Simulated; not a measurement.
**AlClH3NOSi (SMILES O[SiH]1[NH][Al]1[Cl]): density, localisation and related maps**

Input

```
crystal:
  periodic: [false, false, false]
  atoms:
    - {symbol: O, position_ang: [-0.077180, 1.389742, 1.602578]}
    - {symbol: Si, position_ang: [0.521662, 0.703143, 0.233227]}
    - {symbol: N, position_ang: [0.296317, -1.011373, -0.015297]}
    - {symbol: Al, position_ang: [-0.577283, -0.415617, -1.449027]}
    - {symbol: Cl, position_ang: [-1.635171, -1.370389, -2.977627]}
    - {symbol: H, position_ang: [-1.000475, 1.224000, 1.801820]}
    - {symbol: H, position_ang: [1.913175, 1.218717, 0.231841]}
    - {symbol: H, position_ang: [0.651155, -1.795222, 0.516785]}
basis:
  gaussian: {orbitals: def2-TZVPP}
hamiltonian: {xc: pbe0, dispersion: d4}
output: {orbitals: {seedname: orbitals}}
```

Launched as:

```sh
dft run in.yaml --threads 2 --pin off --events-out ev --progress --plain --max-ram 4352MiB
```

Geometry: PBE0-D4/def2-TZVP.

Theory: RKS PBE0-D4/def2-TZVPP.

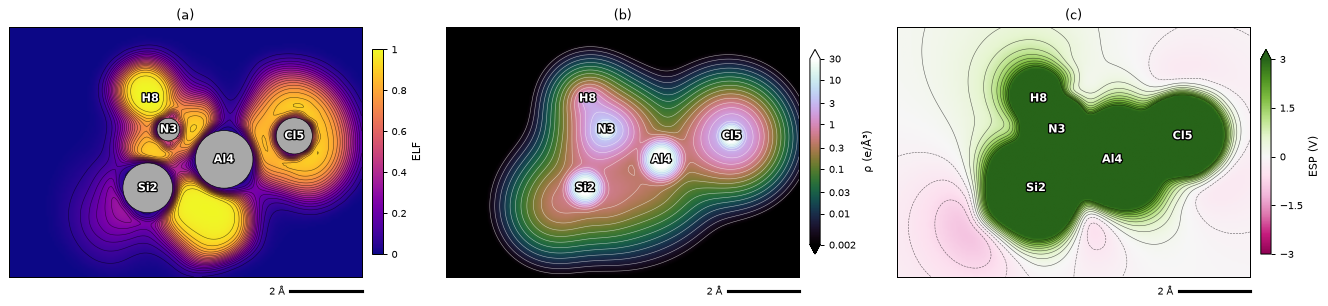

Figure 1. (a) ELF; (b) electron density; (c) electrostatic potential on the plane of atoms Al4, N3 and H8. Grey discs cover the atomic cores in the ELF map.

What do the fields say about this system?

- The plane passes through Si, N, Al, Cl and H nuclei.
- Si–N (1.75 Å): ρ at the midpoint is about 1.1 e/Å³; the ELF peaks at about 0.90 between the atoms: a shared but strongly polarised pair.
- Al–N (1.78 Å): ρ at the midpoint is about 0.8 e/Å³; the ELF peaks at about 0.85 in the valence shell of N, 0.6 Å from its nucleus, and is about 0.50 at the midpoint.
- Al–Cl (2.09 Å): ρ at the midpoint is about 0.75 e/Å³; the ELF peaks at about 0.85 in the valence shell of Cl, 0.9 Å from its nucleus, and is about 0.80 at the midpoint.
- Al–Si (2.30 Å): ρ is about 0.44 e/Å³ halfway; the ELF reaches about 0.50 near the midpoint.
- N–H (1.01 Å): the density is about 2.9 e/Å³ at the midpoint; the ELF climbs to about 1 towards the hydrogen, as it does in any bond to H; an ordinary covalent bond to hydrogen.
- The ELF also peaks beside Cl5, away from the bonds: lone-pair regions.
- In this plane, outside the dense part of the molecule, the potential is most negative (−1.0 V) near O1, which lies off the plane.

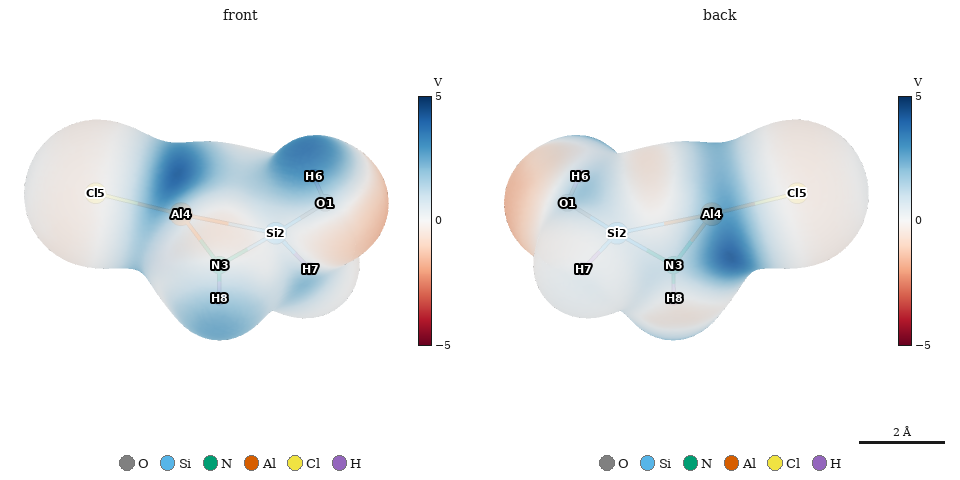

Figure 2. The molecular electrostatic potential painted on the density surface at 0.004 e/bohr³, seen from the front and from behind; the colour scale runs from red (negative) to blue (positive).

Describe the electrostatic potential map.

The most negative region (about −1.5 V) lies over O1, the most positive (about +3.9 V) over Al4. O1 is a likely acceptor of a hydrogen bond.

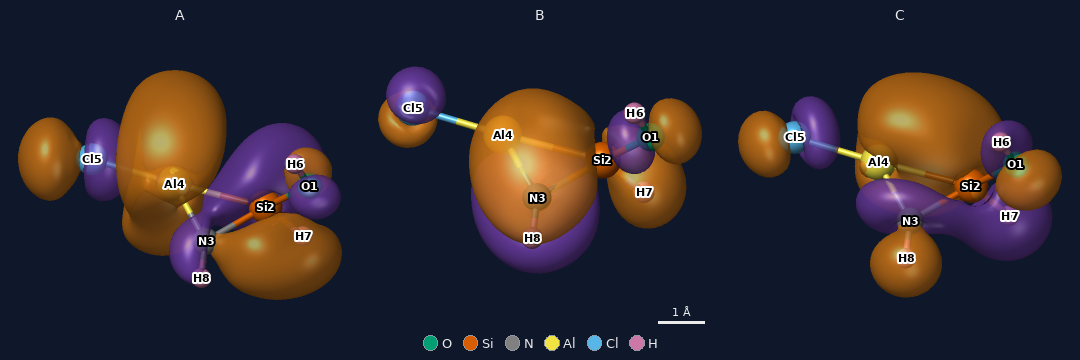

Figure 3. Three frontier orbitals at ±0.06 Å⁻³ᐟ² (orange and purple are the two phases), in no order.

Order the three orbitals by energy and name them.

B is the HOMO−1 (−8.17 eV). It lies mainly on N3 (about 60 %) and Al4 (about 10 %). C is the HOMO (−6.68 eV). Its weight (Hirshfeld) is mainly on Al4 (about 35 %), Si2 (about 35 %), N3 (about 10 %) and O1 (about 5 %). A is the LUMO (−1.25 eV). Its weight (Hirshfeld) is mainly on Al4 (about 45 %), Si2 (about 30 %) and Cl5 (about 15 %).

What is the HOMO–LUMO gap?

5.43 eV between the orbital energies.

Timing: the PBE0-D4/def2-TZVPP single point behind this (8 atoms in its input) took 3.7 s (wall time) on 2 threads of AMD EPYC 9R14. The host was shared, and the program was a development build.
